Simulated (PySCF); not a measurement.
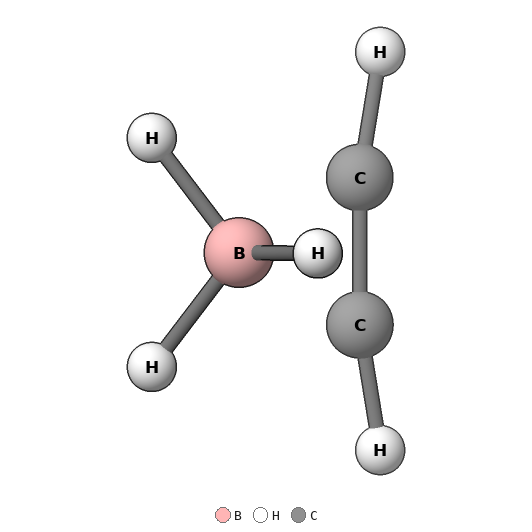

Computed geometry: PBE0-D4/def2-TZVP saddle-point search. Properties computed with RKS B3LYP-D4/6-31G, density fitting (PySCF 2.14.0).

### What is the dispersion correction?

−16.2 kJ/mol.

The B3LYP-D4/6-31G run behind this (8 atoms in its input) took 2 s of wall time on 4 threads of Arm Neoverse V1. The host was shared, so the time is rough.
